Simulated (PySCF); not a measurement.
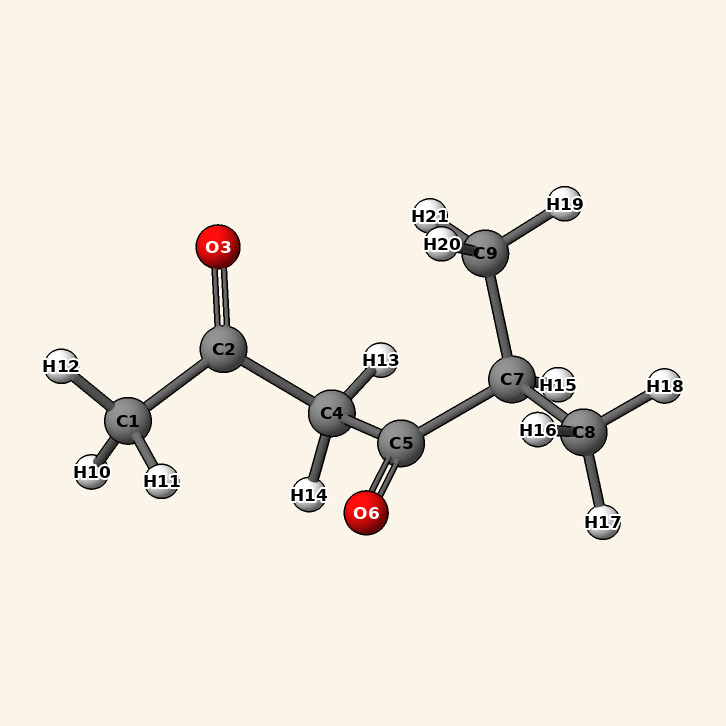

The questions are on ESP-fitted charges. Computed geometry: PBE0-D3(BJ)/def2-SVP optimisation. No frequency run is at hand to confirm it as a minimum. Level of theory: PBE0/pcSseg-1 in tetrahydrofuran (IEF-PCM) (PySCF 2.14.0).

Q: Which atom carries the highest charge (most positive or least negative)?

A: C2 (0.87 e).

Q: And the lowest?

A: C4 (−0.73 e).

Give the ESP-fitted charges atom by atom.

| atom | value (e) |
| --- | --- |
| C1 | −0.65 |
| C2 | 0.87 |
| O3 | −0.59 |
| C4 | −0.73 |
| C5 | 0.59 |
| O6 | −0.53 |
| C7 | 0.32 |
| C8 | −0.62 |
| C9 | −0.48 |
| H10 | 0.19 |
| H11 | 0.20 |
| H12 | 0.17 |
| H13 | 0.19 |
| H14 | 0.22 |
| H15 | 0.01 |
| H16 | 0.15 |
| H17 | 0.14 |
| H18 | 0.17 |
| H19 | 0.13 |
| H20 | 0.13 |
| H21 | 0.12 |

Time and hardware: the PBE0/pcSseg-1 NMR shielding run behind this (21 atoms in its input) took 37 s (wall time) on one thread of Arm Neoverse V1, with a peak memory of 1.2 GiB. The host was shared with other jobs, which can slow a run.
